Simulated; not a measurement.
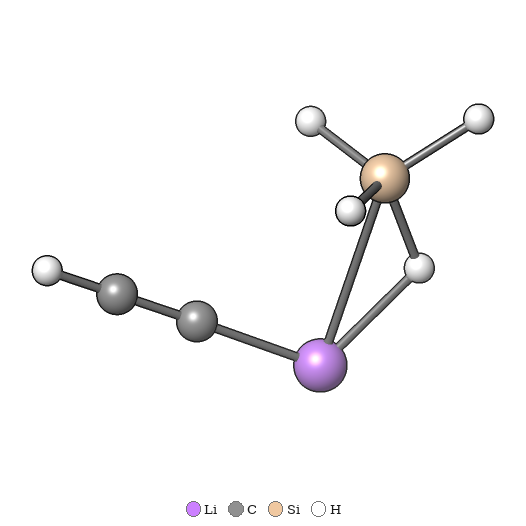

The computed structure is the end point of a PBE0-D4/def2-TZVP optimisation. No frequency run is at hand to confirm it as a minimum. Properties computed with RKS r2SCAN-D4/def2-TZVPP.

Computed properties:

The species is C₂H₅LiSi.
- dispersion correction: −3.8 kJ/mol

Time and hardware: a run of the r2SCAN-D4/def2-TZVPP calculation behind this (9 atoms in its input) needed 4.4 s on 2 threads of Arm Neoverse V2. The host was shared, so the time is rough. The program was a development build.
